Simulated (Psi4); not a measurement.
# NH₃O: property calculation

NH₃O (hydroxylamine), SMILES NO, computed with CASSCF/def2-TZVP, RHF (Psi4 1.11).

The geometry comes from this level: GFN2-xTB.

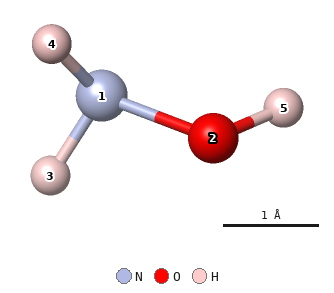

**Figure 1.** The structure (ball-and-stick view, seen at a tilt; atoms are numbered from 1 in the order of the input). Bond lengths as drawn: H–N 1.02 Å, H–O 0.97 Å and N–O 1.43 Å.

**Key numbers**

```json
{"quantity": "outcome", "value": "converged"}
{"quantity": "total energy", "value": "−131.122976 hartree"}
{"quantity": "SCF energy", "value": "−131.044701 hartree"}
{"quantity": "CASSCF energy", "value": "−131.122976 hartree"}
{"quantity": "correlation energy", "value": "−0.078275 hartree"}
{"quantity": "basis functions", "value": "80"}
{"quantity": "hardware", "value": "1 thread of AMD EPYC (Zen 3), 24 GiB of memory available, shared host"}
{"quantity": "wall time", "value": "20 s"}
{"quantity": "peak memory", "value": "0.24 GiB"}
```

The record of the run, not the program, notes: active space taken by orbital order; may be a local solution.

**Input file (input.inp)**
```
memory 1600 MB

molecule mol {
  0 1
  N     -0.33809090    -0.69247124    -0.59133310
  O      0.70246789     1.27414784     0.94818898
  H     -0.30570100    -2.27927427     0.50126875
  H     -2.18582731    -0.21601459    -0.85910729
  H      2.12715131     1.91359337     0.00100155
  units au
  symmetry c1
}

set basis def2-TZVP
set puream true
set scf_type df
set restricted_docc [6]
set active [7]
set mcscf_type df
set mcscf_maxiter 80
set mcscf_r_convergence 0.0001
set mcscf_e_convergence 1e-06
set nat_orbs true

e_tot, wfn = energy("casscf", return_wfn=True)
oeprop(wfn, "DIPOLE", "QUADRUPOLE", "MULLIKEN_CHARGES", "LOWDIN_CHARGES")
```

Launch command:
```bash
psi4 -n 1 input.inp input.out
```

**Output**
```
Psi4 1.11 release

   => Loading Basis Set <=

    Name: DEF2-TZVP
    Role: ORBITAL
    Keyword: BASIS

         ---------------------------------------------------------
                                   SCF
                              RHF Reference
                        1 Threads,   1525 MiB Core
         ---------------------------------------------------------

  ==> Geometry <==

    Molecular point group: c1
    Full point group: C1

    Geometry (in Bohr), charge = 0, multiplicity = 1:

       Center              X                  Y                   Z               Mass
    ------------   -----------------  -----------------  -----------------  -----------------
         N           -0.523860186932    -0.998239412583    -0.788964901606    14.003074004430
         O            0.516698603068     0.968379667417     0.750557178394    15.994914619570
         H           -0.491470286932    -2.585042442583     0.303636948394     1.007825032230
         H           -2.371596596932    -0.521782762583    -1.056739091606     1.007825032230
         H            1.941382023068     1.607825197417    -0.196630251606     1.007825032230

  Running in c1 symmetry.

  Rotational constants: A =      6.50690  B =      0.85374  C =      0.84805 [cm^-1]
  Rotational constants: A = 195071.88111  B =  25594.46223  C =  25423.83243 [MHz]
  Nuclear repulsion =   39.301944062416986

  Charge       = 0
  Multiplicity = 1
  Electrons    = 18
  Nalpha       = 9
  Nbeta        = 9

  ==> Algorithm <==

  SCF Algorithm Type is DF.
  DIIS enabled.
  MOM disabled.
  Fractional occupation disabled.
  Guess Type is SAD.
  Energy threshold   = 1.00e-08
  Density threshold  = 1.00e-08
  Integral threshold = 1.00e-12

  ==> Primary Basis <==

  Basis Set: DEF2-TZVP
    Blend: DEF2-TZVP
    Number of shells: 34
    Number of basis functions: 80
    Number of Cartesian functions: 90
    Spherical Harmonics?: true
    Max angular momentum: 3

   => Loading Basis Set <=

    Name: (DEF2-TZVP AUX)
    Role: JKFIT
    Keyword: DF_BASIS_SCF

  ==> Integral Setup <==

  DFHelper Memory: AOs need 0.012 GiB; user supplied 1.118 GiB.
  SCF_SUBTYPE=INCORE selected. In-core MEM_DF algorithm will be used.
  Using in-core AOs.

  ==> MemDFJK: Density-Fitted J/K Matrices <==

    J tasked:                   Yes
    K tasked:                   Yes
    wK tasked:                   No
    Memory [MiB]:              1144
    Algorithm:                 Core
    Schwarz Cutoff:           1E-12
    Mask sparsity (%):       0.0625
    Fitting Condition:        1E-10

   => Auxiliary Basis Set <=

  Basis Set: (DEF2-TZVP AUX)
    Blend: DEF2-UNIVERSAL-JKFIT
    Number of shells: 68
    Number of basis functions: 208
    Number of Cartesian functions: 246
    Spherical Harmonics?: true
    Max angular momentum: 4

  Minimum eigenvalue in the overlap matrix is 3.5508792729E-03.
  Reciprocal condition number of the overlap matrix is 5.8135581707E-04.
    Using symmetric orthogonalization.

  ==> Pre-Iterations <==

  SCF Guess: Superposition of Atomic Densities via on-the-fly atomic UHF (no occupation information).

   -------------------------
    Irrep   Nso     Nmo
   -------------------------
     A         80      80
   -------------------------
    Total      80      80
   -------------------------

  ==> Iterations <==

                           Total Energy        Delta E     RMS |[F,P]|

   @DF-RHF iter SAD:  -130.30905513774681   -1.30309e+02   0.00000e+00
   @DF-RHF iter   1:  -130.98104021128714   -6.71985e-01   4.61413e-03 DIIS/ADIIS
   @DF-RHF iter   2:  -131.03377464859824   -5.27344e-02   2.18199e-03 DIIS/ADIIS
   @DF-RHF iter   3:  -131.04392084641859   -1.01462e-02   4.40149e-04 DIIS/ADIIS
   @DF-RHF iter   4:  -131.04462817482664   -7.07328e-04   1.36503e-04 DIIS/ADIIS
   @DF-RHF iter   5:  -131.04469360172467   -6.54269e-05   4.79902e-05 DIIS
   @DF-RHF iter   6:  -131.04470074539859   -7.14367e-06   8.55434e-06 DIIS
   @DF-RHF iter   7:  -131.04470125364878   -5.08250e-07   1.76221e-06 DIIS
   @DF-RHF iter   8:  -131.04470128213532   -2.84865e-08   4.21918e-07 DIIS
   @DF-RHF iter   9:  -131.04470128387976   -1.74444e-09   8.15694e-08 DIIS
   @DF-RHF iter  10:  -131.04470128394371   -6.39488e-11   1.71588e-08 DIIS
   @DF-RHF iter  11:  -131.04470128394681   -3.09797e-12   2.94126e-09 DIIS
  Energy and wave function converged.

  ==> Post-Iterations <==

    Orbital Energies [Eh]
    ---------------------

    Doubly Occupied:

       1A    -20.583182     2A    -15.603509     3A     -1.391575
       4A     -1.076941     5A     -0.688818     6A     -0.675039
       7A     -0.617098     8A     -0.482099     9A     -0.422139

    Virtual:

      10A      0.137517    11A      0.160375    12A      0.205093
      13A      0.309783    14A      0.481424    15A      0.482957
      16A      0.520484    17A      0.574217    18A      0.612783
      19A      0.635237    20A      0.643610    21A      0.697360
      22A      0.727216    23A      0.771216    24A      0.882573
      25A      1.144320    26A      1.173926    27A      1.405129
      28A      1.428172    29A      1.566496    30A      1.625377
      31A      1.799455    32A      1.878659    33A      1.906546
      34A      1.994646    35A      2.151008    36A      2.160046
      37A      2.215994    38A      2.261433    39A      2.382660
      40A      2.406013    41A      2.522331    42A      2.527147
      43A      2.579014    44A      2.705660    45A      2.788693
      46A      2.806261    47A      2.905274    48A      3.038668
      49A      3.088529    50A      3.208638    51A      3.380810
      52A      3.620674    53A      3.992556    54A      4.061019
      55A      4.483453    56A      4.601335    57A      4.607552
      58A      4.675922    59A      4.932330    60A      5.066732
      61A      5.088718    62A      5.123386    63A      5.276514
      64A      5.529093    65A      5.560316    66A      5.720502
      67A      5.762141    68A      5.892217    69A      5.961322
      70A      6.323453    71A      6.388887    72A      6.637490
      73A      6.897211    74A      6.986586    75A      7.200551
      76A      7.205705    77A      7.583197    78A      7.905672
      79A     32.868546    80A     45.135141

    Final Occupation by Irrep:
              A
    DOCC [     9 ]
    NA   [     9 ]
    NB   [     9 ]

  @DF-RHF Final Energy:  -131.04470128394681

   => Energetics <=

    Nuclear Repulsion Energy =             39.3019440624169860
    One-Electron Energy =                -257.6124899434175290
    Two-Electron Energy =                  87.2658445970537286
    Total Energy =                       -131.0447012839468073

Computation Completed

Properties will be evaluated at   0.000000,   0.000000,   0.000000 [a0]

Properties computed using the SCF density matrix

 Multipole Moments:

 ------------------------------------------------------------------------------------
     Multipole            Electronic (a.u.)      Nuclear  (a.u.)        Total (a.u.)
 ------------------------------------------------------------------------------------

 L = 1.  Multiply by 2.5417464519 to convert [e a0] to [Debye]
 Dipole X            :          0.3455686           -0.4551173           -0.1095488
 Dipole Y            :          0.5339643           -0.7396386           -0.2056743
 Dipole Z            :          0.3270094           -0.4680293           -0.1410199
 Magnitude           :                                                    0.2723774

 ------------------------------------------------------------------------------------

	total time  =          1 seconds =       0.02 minutes
  Constructing Basis Sets for MCSCF...

   => Loading Basis Set <=

    Name: (DEF2-TZVP AUX)
    Role: JKFIT
    Keyword: DF_BASIS_SCF

         ---------------------------------------------------------
                Multi-Configurational Self-Consistent Field
                            (a 'D E T C I' module)

         ---------------------------------------------------------

   ==> Parameters <==

    EX LEVEL       =        6      H0 BLOCKSIZE  =     1000
    VAL EX LEVEL   =        0      H0 GUESS SIZE =     1000
    H0COUPLINGSIZE =        0      H0 COUPLING   =       NO
    MAXITER        =       12      NUM PRINT     =       20
    NUM ROOTS      =        1      ICORE         =        1
    PRINT LVL      =        1      FCI           =      YES
    R CONV         = 1.00e-07      MIXED         =      YES
    E CONV         = 1.00e-06      MIXED4        =      YES
    R4S            =       NO      REPL OTF      =       NO
    DIAG METHOD    =      SEM      FOLLOW ROOT   =        0
    PRECONDITIONER = DAVIDSON      UPDATE        = DAVIDSON
    S              =   0.0000      Ms0           =      YES
    GUESS VECTOR   =  H0BLOCK      OPENTYPE      =     NONE
    COLLAPSE SIZE  =        1      HD AVG        = EVANGELISTI
    MAX NUM VECS   =       13      REF SYM       =     AUTO
    IOPEN        =       NO

    EX ALLOW       =  1  1  1  1  1  1
    STATE AVERAGE  =  0(1.00)

   ==> CI Orbital and Space information <==

   ------------------------------------
               Space    Total     A
   ------------------------------------
                 Nso       80    80
                 Nmo       80    80
               Ndocc        9     9
               Nsocc        0     0
   ------------------------------------
               MCSCF Spaces
   ------------------------------------
         Frozen DOCC        0     0
     Restricted DOCC        6     6
              Active        7     7
     Restricted UOCC       67    67
         Frozen UOCC        0     0
   ------------------------------------

   ==> Setting up CI strings <==

    There are 35 alpha and 35 beta strings
    The CI space requires 1225 (1.22E+03) determinants and 1 blocks

   ==> Setting up DF-MCSCF integrals <==

  DFHelper Memory: AOs need 0.012 GiB; user supplied 1.192 GiB.
  SCF_SUBTYPE=INCORE selected. In-core MEM_DF algorithm will be used.
  Using in-core AOs.

  ==> MemDFJK: Density-Fitted J/K Matrices <==

    J tasked:                   Yes
    K tasked:                   Yes
    wK tasked:                   No
    Memory [MiB]:              1220
    Algorithm:                 Core
    Schwarz Cutoff:           1E-12
    Mask sparsity (%):       0.0625
    Fitting Condition:        1E-10

   => Auxiliary Basis Set <=

  Basis Set: (DEF2-TZVP AUX)
    Blend: DEF2-UNIVERSAL-JKFIT
    Number of shells: 68
    Number of basis functions: 208
    Number of Cartesian functions: 246
    Spherical Harmonics?: true
    Max angular momentum: 4

  DFHelper Memory: AOs need 0.012 GiB; user supplied 1.192 GiB.
  SCF_SUBTYPE=INCORE selected. In-core MEM_DF algorithm will be used.
  Using in-core AOs.

   ==> Starting DF-MCSCF iterations <==

           Iter         Total Energy       Delta E   Orb RMS    CI RMS  NCI NORB
   @DF-MCSCF  1:   -131.048043233135   -3.3419e-03  6.93e-04  5.38e-07    5    1  Initial CI
      Warning! Maxstep = 1.20, scaling to 0.50
   @DF-MCSCF  2:   -131.080275604809   -3.2232e-02  3.81e-03  2.45e-07   10    1  TS
      Warning! Maxstep = 0.71, scaling to 0.50
   @DF-MCSCF  3:   -131.109415801509   -2.9140e-02  3.53e-03  3.33e-06    9    1  TS
   @DF-MCSCF  4:   -131.121593945299   -1.2178e-02  1.83e-03  2.97e-06    9    1  TS, DIIS
   @DF-MCSCF  5:   -131.124005524447   -2.4116e-03  8.74e-04  1.25e-06    9    1  TS, DIIS
   @DF-MCSCF  6:   -131.125131673968   -1.1261e-03  5.26e-04  3.14e-07   10    1  TS, DIIS
   @DF-MCSCF  7:   -131.125600572448   -4.6890e-04  4.42e-04  4.23e-07    9    1  TS, DIIS
   @DF-MCSCF  8:   -131.125662829669   -6.2257e-05  4.38e-04  1.87e-07    8    1  TS, DIIS
   @DF-MCSCF  9:   -131.124348850186    1.3140e-03  4.98e-04  1.71e-07   11    1  TS, DIIS
   @DF-MCSCF 10:   -131.123284348828    1.0645e-03  3.91e-04  4.00e-07   11    1  TS, DIIS
   @DF-MCSCF 11:   -131.123221539851    6.2809e-05  1.96e-04  1.10e-07   11    1  TS, DIIS
   @DF-MCSCF 12:   -131.123173516029    4.8024e-05  1.69e-04  1.03e-07   11    1  TS, DIIS
   @DF-MCSCF 13:   -131.123192425705   -1.8910e-05  1.76e-04  1.28e-07   10    1  TS, DIIS
   @DF-MCSCF 14:   -131.123182575444    9.8503e-06  1.76e-04  9.11e-08    9    1  TS, DIIS
   @DF-MCSCF 15:   -131.123174774793    7.8007e-06  1.78e-04  1.74e-07    8    1  TS, DIIS
   @DF-MCSCF 16:   -131.123171678313    3.0965e-06  1.65e-04  9.47e-08    9    1  TS, DIIS
   @DF-MCSCF 17:   -131.123211955991   -4.0278e-05  1.35e-04  6.70e-08   10    1  TS, DIIS
   @DF-MCSCF 18:   -131.123207472686    4.4833e-06  1.28e-04  5.31e-08   10    1  TS, DIIS
   @DF-MCSCF 19:   -131.123161683122    4.5790e-05  1.21e-04  1.09e-07   10    1  TS, DIIS
   @DF-MCSCF 20:   -131.123036457614    1.2523e-04  1.11e-04  7.29e-08   11    1  TS, DIIS
   @DF-MCSCF 21:   -131.122995752329    4.0705e-05  9.69e-05  5.64e-08   11    1  TS, DIIS
   @DF-MCSCF 22:   -131.122989785529    5.9668e-06  8.16e-05  3.13e-08   11    1  TS, DIIS
   @DF-MCSCF 23:   -131.122994235354   -4.4498e-06  7.25e-05  4.59e-08   10    1  TS, DIIS
   @DF-MCSCF 24:   -131.123004559926   -1.0325e-05  7.20e-05  6.91e-08   10    1  TS, DIIS
   @DF-MCSCF 25:   -131.122988781289    1.5779e-05  7.73e-05  2.18e-08   10    1  TS, DIIS
   @DF-MCSCF 26:   -131.122968199369    2.0582e-05  7.99e-05  4.98e-08   10    1  TS, DIIS
   @DF-MCSCF 27:   -131.122974591343   -6.3920e-06  8.01e-05  7.65e-08    9    1  TS, DIIS
   @DF-MCSCF 28:   -131.122976135611   -1.5443e-06  7.21e-05  5.82e-08    9    1  TS, DIIS
   @DF-MCSCF 29:   -131.122976485486   -3.4988e-07  6.92e-05  6.17e-08    8    1  TS, DIIS

          @DF-MCSCF has converged!

   @DF-MCSCF Final Energy: -131.122976485486333

   Computing CI Natural Orbitals

   ==> Starting CI iterations <==

    H0 Block Eigenvalue = -131.12293384

    Simultaneous Expansion Method (Block Davidson Method)
    Using 1 initial trial vectors

     Iter   Root       Total Energy       Delta E      C RMS

   @CI  0:     0   -131.122933842762   -1.1297E+01   1.5358E-02
   @CI  1:     0   -131.122975471680   -4.1629E-05   2.0486E-03
   @CI  2:     0   -131.122976438480   -9.6680E-07   3.5600E-04 c

   ==> Energetics <==

    SCF energy =         -131.044701283946807
    Total MCSCF energy = -131.122976485486333

   ==> MCSCF root 0 information <==

    MCSCF Root 0 energy =  -131.122976438479725

   Active Space Natural occupation numbers:

         A   1.982829         A   1.980000         A   1.961866
         A   0.039105         A   0.018407         A   0.017721
         A   0.000072

   The 20 most important determinants:

    *   1    0.981302  (    0,    0)  7AX 8AX 9AX
    *   2   -0.126416  (    1,    1)  7AX 8AX 10AX
    *   3   -0.065511  (    6,    6)  8AX 9AX 11AX
    *   4   -0.064168  (   11,   11)  7AX 9AX 12AX
    *   5   -0.040745  (    6,   11)  7AB 8AA 9AX 11AA 12AB
    *   6   -0.040745  (   11,    6)  7AA 8AB 9AX 11AB 12AA
    *   7    0.030364  (    0,   18)  7AA 8AA 9AX 11AB 12AB
    *   8    0.030364  (   18,    0)  7AB 8AB 9AX 11AA 12AA
    *   9   -0.028286  (    1,   11)  7AX 8AA 9AB 10AA 12AB
    *  10   -0.028286  (   11,    1)  7AX 8AB 9AA 10AB 12AA
    *  11   -0.025791  (    1,    6)  7AA 8AX 9AB 10AA 11AB
    *  12   -0.025791  (    6,    1)  7AB 8AX 9AA 10AB 11AA
    *  13   -0.025737  (    5,    5)  7AX 9AX 11AX
    *  14   -0.021491  (    0,   13)  7AX 8AA 9AA 10AB 12AB
    *  15   -0.021491  (   13,    0)  7AX 8AB 9AB 10AA 12AA
    *  16   -0.019515  (    2,    2)  7AX 9AX 10AX
    *  17   -0.016055  (    0,    8)  7AA 8AX 9AA 10AB 11AB
    *  18   -0.016055  (    8,    0)  7AB 8AX 9AB 10AA 11AA
    *  19    0.011654  (    2,   11)  7AX 9AX 10AA 12AB
    *  20    0.011654  (   11,    2)  7AX 9AX 10AB 12AA

Properties will be evaluated at   0.000000,   0.000000,   0.000000 [a0]

Properties computed using the CASSCF density matrix

 Multipole Moments:

 ------------------------------------------------------------------------------------
     Multipole            Electronic (a.u.)      Nuclear  (a.u.)        Total (a.u.)
 ------------------------------------------------------------------------------------

 L = 1.  Multiply by 2.5417464519 to convert [e a0] to [Debye]
 Dipole X            :          0.3911275           -0.4551173           -0.0639898
 Dipole Y            :          0.6001147           -0.7396386           -0.1395239
 Dipole Z            :          0.3644493           -0.4680293           -0.1035800
 Magnitude           :                                                    0.1851767

 ------------------------------------------------------------------------------------

Properties will be evaluated at   0.000000,   0.000000,   0.000000 [a0]
OEProp: No title given, name of density matrix used for the following properties is 'T'

 Multipole Moments:

 ------------------------------------------------------------------------------------
     Multipole            Electronic (a.u.)      Nuclear  (a.u.)        Total (a.u.)
 ------------------------------------------------------------------------------------

 L = 1.  Multiply by 2.5417464519 to convert [e a0] to [Debye]
 Dipole X            :          0.3911275           -0.4551173           -0.0639898
 Dipole Y            :          0.6001147           -0.7396386           -0.1395239
 Dipole Z            :          0.3644493           -0.4680293           -0.1035800
 Magnitude           :                                                    0.1851767

 L = 2.  Multiply by 1.3450342976 to convert [e a0^2] to [Debye ang]
 Quadrupole XX       :        -20.5999486           13.6918037           -6.9081450
 Quadrupole XY       :        -11.7266724           13.2927813            1.5661089
 Quadrupole XZ       :         -7.7561908            7.9708417            0.2146509
 Quadrupole YY       :        -32.1188924           24.0172505           -8.1016419
 Quadrupole YZ       :        -12.2846542           10.7779523           -1.5067019
 Quadrupole ZZ       :        -21.2098096           10.1115043          -11.0983053
 Traceless XX        :          4.0429349           -2.2483825            1.7945524
 Traceless YY        :         -7.4760088            8.0770643            0.6010555
 Traceless ZZ        :          3.4330739           -5.8286818           -2.3956079

 ------------------------------------------------------------------------------------
  Mulliken Charges: (a.u.)
   Center  Symbol    Alpha    Beta     Spin     Total
       1     N     3.68989  3.68989  0.00000 -0.37979
       2     O     4.21952  4.21952  0.00000 -0.43904
       3     H     0.38289  0.38289  0.00000  0.23423
       4     H     0.38279  0.38279  0.00000  0.23443
       5     H     0.32491  0.32491  0.00000  0.35017

   Total alpha =  9.00000, Total beta =  9.00000, Total charge = -0.00000

  Lowdin Charges: (a.u.)
   Center  Symbol    Alpha    Beta     Spin     Total
       1     N     3.63182  3.63182  0.00000 -0.26363
       2     O     4.08562  4.08562  0.00000 -0.17125
       3     H     0.43330  0.43330  0.00000  0.13340
       4     H     0.43318  0.43318  0.00000  0.13364
       5     H     0.41608  0.41608  0.00000  0.16784

  Total alpha =  9.00000, Total beta =  9.00000, Total charge =  0.00000

    Psi4 run time: 0:00:19.00
```
